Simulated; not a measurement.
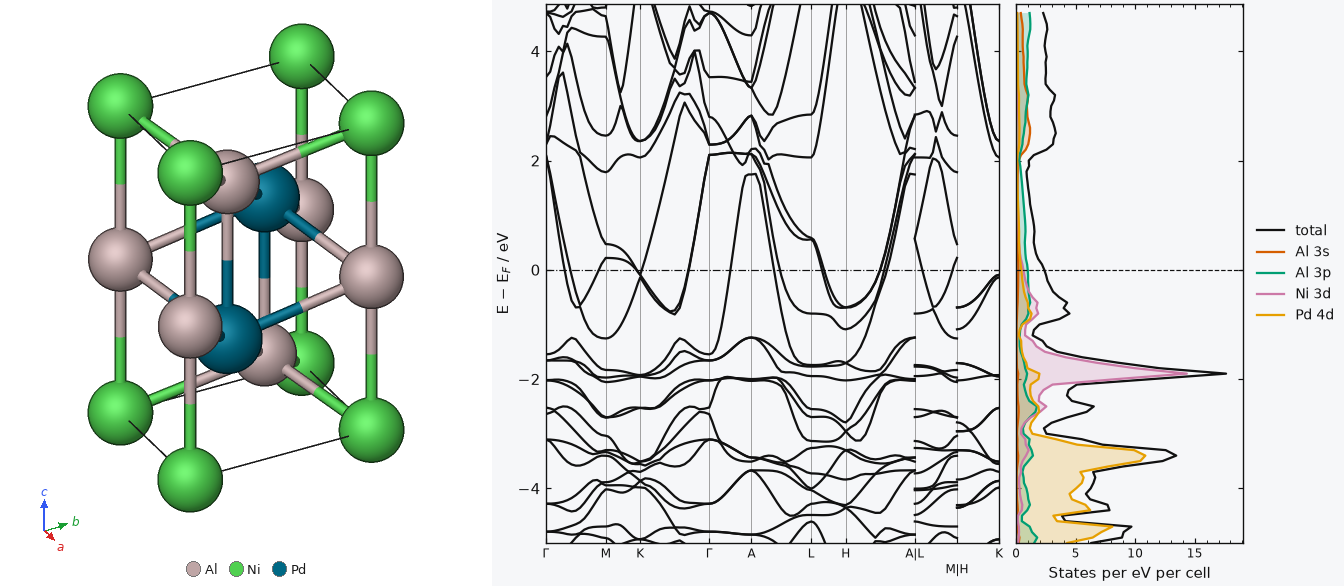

Band structure and density of states, beside the structure. Energies are counted from the Fermi level. The partial curves are projected on Löwdin-orthogonalised atomic shells.

Structure: Al₃NiPd₂, space group P-3m1, 6 atoms in the cell.

Computed with an electronic-structure code: DFT PBE, scalar-relativistic, plane waves, PAW, no spin polarisation, 12×12×8 k mesh, 420 eV cutoff, Gaussian smearing of 0.1 eV.

### Metal, semiconductor or insulator?

A metal: 4 bands cross the Fermi level along this path.

### What is the density of states at the Fermi level?

The density of states at the Fermi level is about 2.3 per eV and cell (mean within 0.25 eV), or 0.38 per atom.

The run has no spin polarisation, so a magnetic state may lie lower. The structure is an invented one, so it need not be a known or stable phase.

The PBE single point behind this (6 atoms in its input) took 21 s (wall time) on 4 threads of Intel Xeon 6975P-C (Granite Rapids), with a peak memory of 0.86 GiB. The host was shared, and the program was a development build.
